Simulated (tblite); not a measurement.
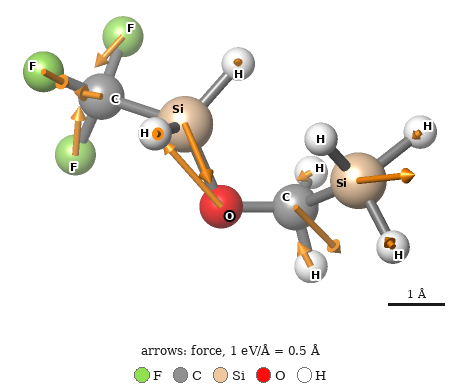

Starting geometry of C$_{2}$H$_{7}$F$_{3}$OSi$_{2}$ with the computed forces as orange arrows. A ball-and-stick model, seen from a free direction.

Computed with GFN2-xTB geometry optimisation, gas phase (tblite 0.8.0). 

**What follows when this structure is relaxed?**

It isn't relaxed: the largest force vector, on the O atom, is 3.24 eV/Å. The final displacements have little in common with the starting forces (cosine between the two patterns 0.10). The energy falls by 89.2 kJ/mol in 182 geometry steps. An H atom moves most after the best rigid fit: 1.77 Å. By element the largest moves are H 1.77 Å, F 0.78 Å, O 0.70 Å, Si 0.56 Å, C 0.44 Å. Near-neighbour distances that change, for instance: Si–Si 3.330 → 3.820 Å, O–Si 1.687 → 1.597 Å, C–Si 1.835 → 1.915 Å, C–Si 1.877 → 1.932 Å. Bond angles that change, for instance: Si–O–C 116.4° → 131.0°, C–Si–O 112.8° → 100.6°, O–C–H 114.5° → 106.3°. Among other motions, groups turn about C–O by about 145°, C–Si by about 75°, O–Si by about 55°.

Timing: a run of the GFN2-xTB geometry optimisation behind this (15 atoms in its input) needed 2.2 s of wall time on one thread of Intel Xeon Platinum 8259CL, with a peak memory of 0.18 GiB. The host was shared with other jobs.
